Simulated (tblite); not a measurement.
# Molecular dynamics, with input and output: C4H10S2 (part 1 of 2)

- system: C4H10S2 (methyl propyl disulfide), SMILES CCCSSC
- method: GFN2-xTB Langevin dynamics, gas phase (tblite 0.8.0)

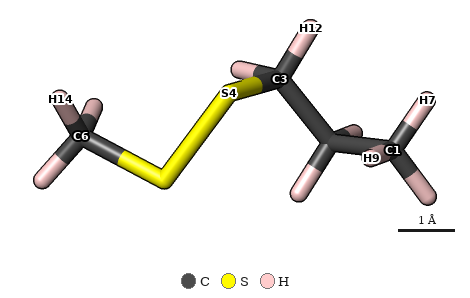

Fig. 1: The structure as given in the input (stick view, seen at a tilt; atoms are numbered from 1 in the order of the input).

Results in brief:

| quantity | value |
| --- | --- |
| outcome | finished |
| mean temperature over the second half | 137 K |
| trajectory | 25 frames kept, 8100 fs |
| hardware | 1 CPU thread, shared host |
| wall time | 36 s |
| peak memory | 0.37 GiB |

Input file:
```
{"job": {"dt": 1.5, "steps": 5000, "equilibration": 400, "friction": 0.005, "h_mass": 4.0, "temperature": 150, "xc": "GFN2-xTB", "basis": "xTB", "kind": "md"}, "charge": 0, "multiplicity": 1}
C     -2.462183    -0.058487    -0.698412
C     -1.319582    -0.758766     0.024078
C     -0.479440     0.210592     0.836588
S      0.419914     1.414641    -0.217636
S      1.711312     0.232190    -1.236956
C      3.180028     0.231531    -0.152313
H     -3.133638     0.413895     0.015680
H     -3.030465    -0.771967    -1.289424
H     -2.073098     0.708750    -1.363913
H     -0.678029    -1.262325    -0.704220
H     -1.717925    -1.519131     0.701068
H     -1.098538     0.833252     1.481015
H      0.260718    -0.310494     1.443925
H      3.505290     1.254036     0.009093
H      3.944789    -0.330837    -0.676632
H      2.940451    -0.251105     0.790325
```

The first line tells a small driver script what to run in tblite; the rest is the geometry in Å.

Launch command:
```bash
OMP_NUM_THREADS=1 python <driver script> task.json out
```

What the program printed:
```
t/fs     T/K   E - E0/eV
     0.0    150.0    -0.0000
   337.5    132.0     0.2727
   675.0    117.3     0.2363
  1012.5    147.6     0.3186
  1350.0    173.2     0.3838
  1687.5    128.3     0.3022
  2025.0    144.1     0.2025
  2362.5    128.1     0.1689
  2700.0    279.2     0.1983
  3037.5    225.8     0.2015
  3375.0    182.2     0.1959
  3712.5    117.5     0.2906
  4050.0    139.0     0.2317
  4387.5    160.9     0.3195
  4725.0    138.4     0.2684
  5062.5    160.4     0.1898
  5400.0    157.2     0.1845
  5737.5    114.9     0.2628
  6075.0    171.1     0.2253
  6412.5    111.9     0.3041
  6750.0    132.8     0.2959
  7087.5    193.8     0.2812
  7425.0    126.6     0.2678
  7762.5     79.9     0.3020
  8100.0     97.2     0.2495
```

Trajectory as extended XYZ (Å, eV, eV/Å), 25 frames, from step=0 to step=5400:
```
16
Properties=species:S:1:pos:R:3:forces:R:3 step=0 time_fs=0.0 energy=-548.84723 temperature=150.0
C    -2.4622   -0.0585   -0.6984    0.0020  -0.0010   0.0010
C    -1.3196   -0.7588    0.0241   -0.0010  -0.0020   0.0000
C    -0.4794    0.2106    0.8366   -0.0020  -0.0030  -0.0010
S     0.4199    1.4146   -0.2176    0.0020   0.0010  -0.0010
S     1.7113    0.2322   -1.2370    0.0030   0.0010   0.0010
C     3.1800    0.2315   -0.1523    0.0000   0.0000   0.0000
H    -3.1336    0.4139    0.0157   -0.0010  -0.0010  -0.0010
H    -3.0305   -0.7720   -1.2894   -0.0010   0.0020  -0.0010
H    -2.0731    0.7087   -1.3639   -0.0010  -0.0010   0.0000
H    -0.6780   -1.2623   -0.7042    0.0000   0.0030   0.0010
H    -1.7179   -1.5191    0.7011    0.0000   0.0010   0.0000
H    -1.0985    0.8333    1.4810    0.0010  -0.0010   0.0000
H     0.2607   -0.3105    1.4439    0.0010   0.0010   0.0000
H     3.5053    1.2540    0.0091   -0.0010  -0.0010   0.0000
H     3.9448   -0.3308   -0.6766   -0.0020   0.0000   0.0000
H     2.9405   -0.2511    0.7903    0.0010   0.0010   0.0000
16
Properties=species:S:1:pos:R:3:forces:R:3 step=225 time_fs=337.5 energy=-548.57455 temperature=132.0
C    -2.4215    0.2265   -0.6010    0.1030  -1.9790   0.3960
C    -1.1892   -0.4629   -0.0317    1.0670  -0.6520  -0.3240
C    -0.2844    0.5388    0.7103   -0.3320  -0.6440  -0.9200
S     0.5986    1.7231   -0.3376   -0.4210   0.7710  -0.2960
S     2.0707    0.7239   -1.2186    0.5150  -0.3630  -0.2920
C     3.4498    0.9469   -0.0299    0.2960   0.5330  -0.3120
H    -2.9214    0.6285    0.2376   -0.9750   0.5830   0.6070
H    -3.0216   -0.5680   -1.0741   -0.0220   0.5700   0.1000
H    -2.1912    0.9814   -1.2979    0.3620   0.7340  -0.7320
H    -0.6613   -0.9642   -0.8821    0.0220   0.4480   0.6520
H    -1.4552   -1.2902    0.6724   -0.0040   0.7100  -0.3850
H    -0.8931    1.1879    1.2803   -0.7740   0.6710   0.7560
H     0.4550    0.1309    1.3585    0.4490  -0.7710   0.3990
H     3.3176    1.9162    0.4669   -0.0070  -0.4060  -0.0520
H     4.3861    0.9834   -0.6061   -0.4170  -0.1930   0.2370
H     3.4357    0.1172    0.6608    0.1380  -0.0120   0.1660
16
Properties=species:S:1:pos:R:3:forces:R:3 step=450 time_fs=675.0 energy=-548.61092 temperature=117.3
C    -2.2870    0.4424   -0.7077   -0.2860  -0.5970   0.6960
C    -1.0480   -0.4123   -0.4690    0.4110   0.1240   0.2380
C    -0.2051    0.1192    0.6981   -0.2700  -0.7360   0.4590
S     0.7183    1.6243    0.4057    0.6980   0.4510  -0.6520
S     2.1976    1.0236   -0.9306   -1.1050   0.5060  -0.2320
C     3.4996    0.5059    0.1682    0.8920   0.4900   0.7630
H    -2.7848    0.5631    0.2654    0.0330   0.1600  -0.2860
H    -2.9604   -0.1429   -1.3253   -0.1130   0.2920  -0.3050
H    -2.1006    1.4228   -1.1248    0.1800  -0.0740  -0.1170
H    -0.4396   -0.5094   -1.3910   -0.2210   0.1130   0.5190
H    -1.3679   -1.4155   -0.1483    0.0380   0.1550  -0.2750
H    -0.8276    0.3576    1.5825    0.0770  -0.0430  -0.5040
H     0.5113   -0.6362    1.0429   -0.0360  -0.0070  -0.1800
H     3.7050    1.3187    0.9035   -0.1530  -0.5470  -0.4690
H     4.4130    0.3922   -0.4618   -0.8090  -0.3690   0.6270
H     3.1353   -0.3801    0.7037    0.6640   0.0820  -0.2800
16
Properties=species:S:1:pos:R:3:forces:R:3 step=675 time_fs=1012.5 energy=-548.52861 temperature=147.6
C    -2.6690    0.6280    0.2367   -0.6380   0.1640  -0.4550
C    -1.6071   -0.3074   -0.3574   -1.3970  -0.2650  -0.4930
C    -0.3614   -0.3185    0.4765    0.4930  -0.0520  -0.5540
S     0.6150    1.2518    0.1869    0.3270  -0.9040  -0.5890
S     2.0209    0.6101   -1.2373   -0.4610   0.2980   0.7400
C     3.5200    0.6291   -0.1844   -0.9540  -1.2680   1.3340
H    -3.0299    0.2974    1.2254    0.1830  -0.0070  -0.5430
H    -3.5470    0.7452   -0.4574    0.8160  -0.2810   0.7090
H    -2.2323    1.6144    0.3539    0.0240   0.1430   0.0770
H    -1.3772    0.0148   -1.3688    0.1530   0.2410  -0.1820
H    -2.0801   -1.3048   -0.5055    0.5310   0.2750   0.4780
H    -0.6279   -0.2907    1.5097    0.0580  -0.0760   0.7540
H     0.2602   -1.1954    0.2440    0.0280   0.4660   0.1450
H     3.6068    1.6263    0.2069    0.4310   0.3060  -0.1340
H     4.3386    0.2681   -0.7917    0.0530   0.1950   0.1210
H     3.3366   -0.0591    0.7218    0.3530   0.7650  -1.4070
16
Properties=species:S:1:pos:R:3:forces:R:3 step=900 time_fs=1350.0 energy=-548.46344 temperature=173.2
C    -2.6654    1.3758    0.8729    0.8250   0.5900  -2.3450
C    -1.9789    0.2645   -0.0009   -0.3740   2.1340   0.4180
C    -0.6421   -0.1622    0.5573   -0.1130  -0.5830  -1.0930
S     0.6438    1.0980    0.4058    0.6920   0.4440  -0.3660
S     1.7366    0.6705   -1.3091   -1.0400   0.2330   0.1510
C     2.7997   -0.5939   -0.6325    1.1310   0.4770   1.4420
H    -2.9655    0.9664    1.7715   -0.3020  -0.6700   1.9060
H    -3.5528    1.8024    0.4050   -0.0680  -0.3880  -0.3270
H    -2.0184    2.2467    0.9961    0.2650  -0.3630   0.2430
H    -1.8717    0.6237   -1.0342    0.1500  -0.0030   0.2640
H    -2.6435   -0.5537   -0.0177   -0.7050  -1.1350  -0.0370
H    -0.6613   -0.4257    1.5899   -0.2220   0.0070   0.8250
H    -0.3413   -1.0578    0.0065    0.2990   0.0570  -0.0220
H     3.3811   -0.1036    0.1809    0.0850  -0.1700  -0.6510
H     3.4644   -1.0029   -1.3776   -0.0790   0.0010  -0.1520
H     2.2545   -1.3461   -0.0997   -0.5450  -0.6310  -0.2550
16
Properties=species:S:1:pos:R:3:forces:R:3 step=1125 time_fs=1687.5 energy=-548.54499 temperature=128.3
C    -2.0439    1.2384    1.0802    0.1800  -1.5390   0.0780
C    -1.4133    0.2034    0.1438   -0.8680  -0.5700   0.0920
C    -0.2133   -0.4988    0.7987   -0.3080   0.0630  -0.9790
S     1.2142    0.7085    0.8720   -0.2730  -0.6650  -0.1750
S     1.7839    0.7268   -1.0790   -0.1300  -0.1270   0.1290
C     2.8416   -0.7729   -1.2234    1.1570   1.4640   0.0990
H    -2.4629    0.6926    1.9356   -0.3780   0.3740  -0.3200
H    -2.7366    1.8781    0.5674   -0.3350   0.0390   0.0380
H    -1.2274    1.7781    1.4556    0.9020   1.2540   0.5860
H    -1.0381    0.6998   -0.7338    0.0630   0.2170  -0.5510
H    -2.2393   -0.4896   -0.1827    1.0100   0.1930   0.2850
H    -0.4179   -0.7891    1.8132    0.0120  -0.0710   0.3710
H     0.0795   -1.3915    0.2017    0.0190   0.6330   0.4300
H     3.7288   -0.5801   -0.5654   -0.4910  -0.1890  -0.9170
H     3.0708   -0.7980   -2.3067    0.0430  -0.3010   0.8970
H     2.3488   -1.6233   -0.8336   -0.6020  -0.7730  -0.0640
16
Properties=species:S:1:pos:R:3:forces:R:3 step=1350 time_fs=2025.0 energy=-548.64468 temperature=144.1
C    -2.1716    1.0532    1.2194   -0.0650  -1.1070   0.4930
C    -1.8054   -0.1468    0.3294   -0.3670   0.6460   0.1740
C    -0.7799   -1.0550    0.9621   -0.1310  -0.1820   0.3980
S     0.8011   -0.1714    1.3455   -0.1690  -0.3150  -0.2870
S     1.2318    0.7458   -0.4024    0.2380  -0.4120  -0.0770
C     2.2143   -0.5088   -1.3679   -1.3300  -0.0930  -0.5250
H    -2.6538    0.6809    2.1258   -0.0620   0.1870  -0.0270
H    -2.8104    1.7620    0.7336   -0.3580   0.1420  -0.3270
H    -1.2679    1.5630    1.5119    0.2720   0.1470   0.0550
H    -1.4104    0.2978   -0.5680    0.3720  -0.0560  -0.6230
H    -2.6575   -0.7674    0.0262   -0.0970   0.2640   0.2840
H    -1.1021   -1.4110    1.9600    0.1220   0.0980  -0.5390
H    -0.6256   -1.9053    0.2848    0.3730   0.1310   0.3470
H     2.6527   -1.2522   -0.7090    0.0490   0.2860  -0.0830
H     2.9119    0.1318   -1.8776    0.4490  -0.2390  -0.1440
H     1.5340   -1.0026   -2.1242    0.7020   0.5040   0.8810
16
Properties=species:S:1:pos:R:3:forces:R:3 step=1575 time_fs=2362.5 energy=-548.67832 temperature=128.1
C    -2.1928    0.8502    1.2581   -0.7160   0.0750   0.2700
C    -1.9971   -0.2667    0.2514    0.2520   0.4710  -1.0020
C    -1.0759   -1.3493    0.7525    0.2120  -0.3440  -0.5790
S     0.5692   -0.7339    1.3523   -0.2160  -0.3220  -0.0940
S     1.3357    0.3120   -0.1951   -0.1040   0.1950  -0.1840
C     2.0050   -0.8988   -1.3799    0.4830  -0.9890  -0.0010
H    -2.4779    0.4268    2.2411    0.1540   0.4490  -0.5010
H    -2.9705    1.5342    0.8917    0.0230  -0.3040   0.2830
H    -1.3006    1.4615    1.3394    0.1900  -0.2110   0.2380
H    -1.5495    0.1950   -0.6416   -0.0280  -0.1150  -0.0140
H    -2.9488   -0.7089   -0.0915    0.2520   0.0670   0.3960
H    -1.5482   -1.8005    1.6089    0.1920  -0.3690   0.3980
H    -0.8751   -2.1215   -0.0282   -0.1510   0.4940   0.5600
H     2.8559   -1.4781   -0.9363   -0.6310   0.7130  -0.3690
H     2.3118   -0.3485   -2.2759    0.0290  -0.0840   0.4520
H     1.2361   -1.6231   -1.6746    0.0590   0.2750   0.1460
16
Properties=species:S:1:pos:R:3:forces:R:3 step=1800 time_fs=2700.0 energy=-548.64894 temperature=279.2
C    -1.9101    0.6894    1.7731   -0.9210  -0.6480   0.2900
C    -1.5110    0.1115    0.4108    1.0300  -0.4440   1.3250
C    -0.8561   -1.2784    0.6236   -0.4910   0.5390  -1.1280
S     0.7443   -1.2044    1.4731    0.1740  -0.0650   0.0030
S     1.8537   -0.0893    0.2032    0.2230  -0.1790  -0.5030
C     2.5069   -1.3562   -0.9899   -0.9350  -1.2480   1.2660
H    -2.5082   -0.0803    2.3356    0.5950   0.5940  -0.4360
H    -2.6008    1.5254    1.6241    0.4770   0.0890   0.1690
H    -1.0458    0.9519    2.3966   -0.3590   0.0630  -0.4010
H    -0.8075    0.7914   -0.0927   -0.2010  -0.2660   0.0760
H    -2.3702   -0.0547   -0.1994   -0.6310   0.0800  -0.4500
H    -1.4828   -1.9334    1.2278    0.0520   0.1130   0.0190
H    -0.7496   -1.7229   -0.3856    0.2660  -0.0800   0.5200
H     3.3143   -1.8953   -0.4902   -0.0380   0.1610  -0.0910
H     2.8515   -0.9095   -1.8829    0.1180   0.5550  -0.6330
H     1.6849   -2.0927   -1.1788    0.6410   0.7360  -0.0270
16
Properties=species:S:1:pos:R:3:forces:R:3 step=2025 time_fs=3037.5 energy=-548.64573 temperature=225.8
C    -1.4914    0.9799    1.7881    1.1730   0.3150   1.0130
C    -1.2861    0.2485    0.4902    0.9390  -0.0960  -0.3520
C    -1.0348   -1.2550    0.7021   -0.4350   0.3350  -1.9930
S     0.3807   -1.7425    1.6930    0.1270  -0.2310   0.5280
S     2.0147   -1.1355    0.6827    0.0500   0.3410   0.0450
C     2.1706   -2.3857   -0.6155   -0.2700  -0.9030   0.1900
H    -2.3245    0.6044    2.3526   -0.5300  -0.1610   0.0110
H    -1.5911    2.0633    1.6797   -0.0630  -0.2650  -0.2060
H    -0.6039    0.8096    2.4412   -0.4220   0.1690  -0.4190
H    -0.4346    0.7026   -0.0805   -0.5340  -0.3600   0.4760
H    -2.1677    0.3168   -0.1290   -0.3260   0.1250  -0.2820
H    -1.9101   -1.6770    1.1814    0.0360  -0.2540   0.1910
H    -0.9391   -1.7164   -0.3385   -0.0560   0.2810   1.2360
H     2.0900   -3.4038   -0.2038    0.2260   0.3950   0.1160
H     3.1456   -2.2481   -1.0613   -0.0820   0.0620  -0.2160
H     1.3421   -2.2826   -1.3061    0.1660   0.2470  -0.3390
16
Properties=species:S:1:pos:R:3:forces:R:3 step=2250 time_fs=3375.0 energy=-548.65128 temperature=182.2
C    -0.9440    1.1007    1.6829   -0.8600   0.7880   1.0400
C    -1.0206    0.4371    0.3523   -0.2870  -0.4670   0.0760
C    -1.4209   -1.0199    0.5365    1.1480   0.0820  -1.3830
S    -0.1844   -1.9372    1.5385    0.0970  -0.0470  -0.1830
S     1.5198   -1.9473    0.3952   -0.2930  -0.1690   0.0870
C     1.5163   -3.6714   -0.2480   -0.5100   0.2000   0.1330
H    -1.9215    0.9984    2.1617   -0.0060   0.0130   0.1560
H    -0.7731    2.1697    1.6034    0.2630   0.0660  -0.0990
H    -0.2250    0.6705    2.3635    0.3280  -0.1280  -0.0970
H    -0.1071    0.5614   -0.1674    1.2440  -0.3070  -0.4950
H    -1.7421    0.9398   -0.2638   -0.7430   0.1730  -0.2880
H    -2.3330   -1.0709    1.0526   -1.0740  -0.1970   0.9430
H    -1.5728   -1.5155   -0.4337    0.2940  -0.0330   0.1990
H     1.5991   -4.3510    0.6085    0.0210   0.1640  -0.4290
H     2.3480   -3.7534   -0.9362    0.0840  -0.0420   0.1250
H     0.5747   -3.8159   -0.7919    0.2930  -0.0960   0.2160
16
Properties=species:S:1:pos:R:3:forces:R:3 step=2475 time_fs=3712.5 energy=-548.55660 temperature=117.5
C    -1.2567    1.2826    1.5487    0.0150   0.5440   1.5980
C    -1.1728    0.4526    0.3376   -0.4410  -0.6430  -1.7990
C    -1.5167   -1.0065    0.5533   -0.7490  -0.6950   0.2450
S    -0.2041   -1.9171    1.5492   -1.1070   0.5630   0.2690
S     1.3929   -1.9137    0.3702    0.6680   0.2970  -0.0350
C     1.2862   -3.5789   -0.3361    0.2590   0.2450  -0.7300
H    -2.2972    1.4115    1.8761    0.3900  -0.3000   0.2090
H    -0.8788    2.2578    1.3441    0.1700   0.9220  -0.3240
H    -0.5901    0.9279    2.3588   -0.7000  -0.2420  -0.2620
H    -0.1840    0.4891   -0.0897    0.6900   0.0210  -0.0720
H    -1.8203    0.8862   -0.4725    0.1470  -0.4540   0.6380
H    -2.4696   -1.1221    1.1465    1.0150   0.0230  -0.5200
H    -1.6143   -1.5672   -0.3987    0.0280   0.3500   0.5090
H     0.9283   -4.2571    0.4239   -0.0980  -0.1350  -0.1970
H     2.2556   -3.8522   -0.7301    0.3820  -0.1100   0.4040
H     0.6836   -3.4719   -1.2272   -0.6680  -0.3850   0.0660
16
Properties=species:S:1:pos:R:3:forces:R:3 step=2700 time_fs=4050.0 energy=-548.61557 temperature=139.0
C    -1.3587    1.6295    1.7054    0.7870   1.3540  -0.2620
C    -1.2627    0.8213    0.4453   -0.0120  -0.3780  -0.6110
C    -1.7108   -0.6241    0.6936    1.1700   0.2680  -0.5820
S    -0.5232   -1.4774    1.7883   -0.1940   0.0370   1.1210
S     1.2366   -1.6169    0.8192   -0.0720   0.1770  -0.4130
C     1.0751   -3.3684    0.3309    0.2090   0.2900  -0.4030
H    -2.3642    1.7972    1.9917   -1.0650   0.1030   0.1980
H    -0.8923    2.6332    1.5571   -0.2370  -0.7370   0.1510
H    -0.8737    1.1335    2.5158    0.4990  -0.2720   0.4980
H    -0.2353    0.8770    0.0449   -0.2540  -0.3600   0.2210
H    -1.9020    1.2536   -0.3244   -0.1580   0.0200  -0.0940
H    -2.6652   -0.6725    1.1887   -0.2200  -0.0760   0.1130
H    -1.6744   -1.2396   -0.2005   -0.4110   0.1910  -0.3180
H     1.2172   -3.8959    1.2517   -0.4650  -0.5910   0.3100
H     1.9052   -3.6365   -0.3106   -0.0080   0.1570  -0.2880
H     0.1116   -3.5020   -0.1772    0.4310  -0.1820   0.3590
```

Hardware used: one thread of AMD EPYC 7B13. The machine was shared with other jobs.
